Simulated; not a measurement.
# Br on Zr(0001): the work function

The potential energy of an electron, averaged over planes parallel to the surface, for a clean slab of Zr(0001) and one with Br on its upper face (RPBE). Zero is each slab's Fermi level.

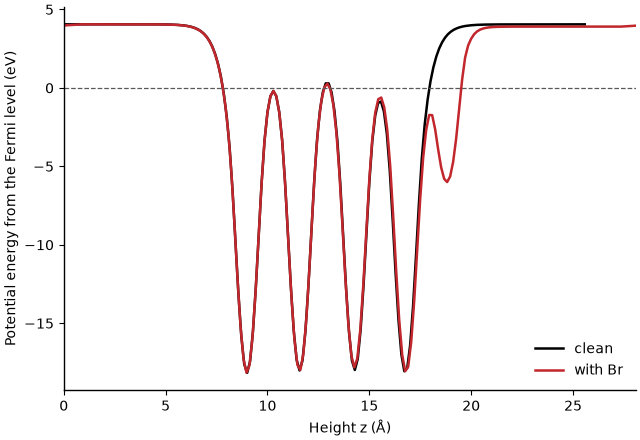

There is one Br atom to 18.1 Å² of surface. Br lowers the work function of the covered face from 4.05 to 3.91 eV; the bare lower face of the same slab stays at 4.05 eV. A drop means that the layer carries a dipole with its positive end outwards, of 0.01 e Å for each adsorbate. The slopes at the cell's edges are the counter-step of the dipole correction.

Values given without a source come from calculations.

Run times and hardware (RPBE, cutoff 420 eV), all on 4 threads of Arm Neoverse V2, shared host:

| run | formula | atoms | k-mesh | wall time |
| --- | --- | --- | --- | --- |
| relaxation of atoms | Zr | 4 | 11×11×1 | 9.8 s |
| relaxation of atoms and DOS | Zr8Br | 18 | 6×6×1 | 4.5 min |
